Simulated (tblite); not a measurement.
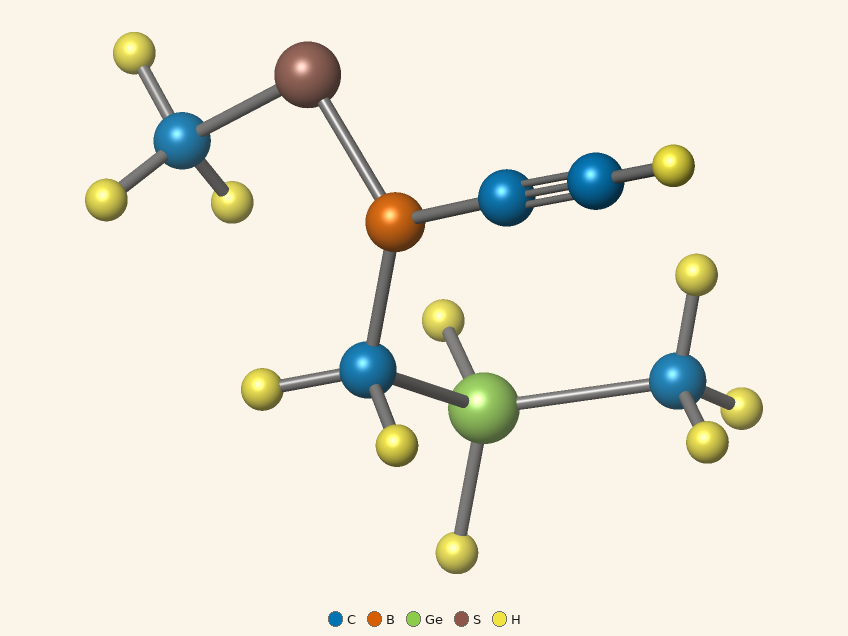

The geometry was computed by an optimisation with GFN2-xTB. A GFN2-xTB frequency run at this geometry shows a minimum.

Draw it as a skeletal formula.

SMILES: C#CB([CH2][GeH2][CH3])SC

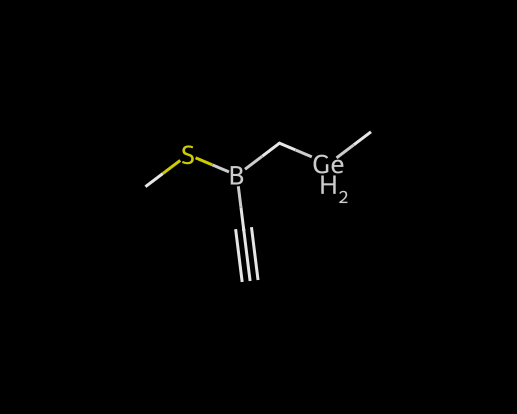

The GFN2-xTB harmonic vibrations run behind this (19 atoms in its input) took 0.88 s of wall time on one thread of Arm Neoverse V1, with a peak memory of 0.18 GiB. The host was shared, so the time is rough.
